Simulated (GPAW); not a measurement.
Convergence calculation of GeHClOF

The run: convergence calculation of GeHClOF, multiplicity 2. Method and program: PBE/szp(dzp), UKS, scalar-relativistic datasets (GPAW 26.7.0).

The geometry comes from this level: GFN2-xTB.

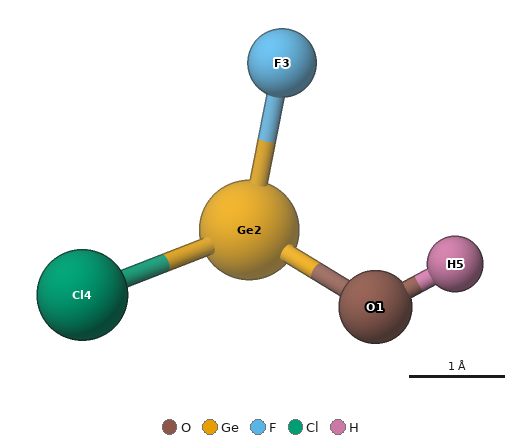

*The structure as given in the input (ball-and-stick view, seen at an oblique angle; atoms are numbered from 1 in the order of the input). Sticks mark near contacts.*

## Input (conv.py)
```python
import numpy as np
from ase.io import read
from ase.units import Debye
from gpaw import GPAW

atoms = read('ClFGeHO.xyz')
atoms.set_initial_magnetic_moments([1 / len(atoms)] * len(atoms))
atoms.center(vacuum=4.5)

energies, dipoles, levels = [], [], []
for width in [0.01, 0.1, 0.3, 0.5, 1.0]:
    gpaw_calc = GPAW(mode='lcao',
                     maxiter=100,
                     basis='szp(dzp)',
                     occupations={'name': 'fermi-dirac', 'width': width},
                     xc='PBE',
                     h=0.2,
                     symmetry='off',
                     txt=None)
    atoms.calc = gpaw_calc
    energies.append(atoms.get_potential_energy())
    dipoles.append(np.linalg.norm(atoms.get_dipole_moment()) / Debye)
    levels.append(gpaw_calc.get_homo_lumo())
    print(f'width = {width}: E = {energies[-1]:.4f} eV, dipole = {dipoles[-1]:.3f} D, HOMO = {levels[-1][0]:.3f} eV, {gpaw_calc.get_number_of_iterations()} iterations')
```

## File ClFGeHO.xyz
```
5

O      0.011390     1.220390    -0.060320
Ge    -0.474450    -0.390820     0.497670
F      1.199950    -1.217930     0.525750
Cl    -1.589170    -1.183250    -1.196440
H      0.852290     1.571600     0.233330
```

Command:
```bash
python3 conv.py
```

## Output
```
width = 0.01: E = -17.1150 eV, dipole = 1.646 D, HOMO = -6.036 eV, 11 iterations
width = 0.1: E = -17.1104 eV, dipole = 1.644 D, HOMO = -6.025 eV, 11 iterations
width = 0.3: E = -17.0915 eV, dipole = 1.600 D, HOMO = -5.609 eV, 13 iterations
width = 0.5: E = -17.1615 eV, dipole = 1.484 D, HOMO = -5.547 eV, 12 iterations
width = 1.0: E = -17.3234 eV, dipole = 1.211 D, HOMO = -5.384 eV, 11 iterations
```

## Summary

- outcome: converged
- hardware: 1 thread of Arm Neoverse N1, 24 GiB of memory available, shared host
- wall time: 1.7 min
- peak memory: 0.76 GiB
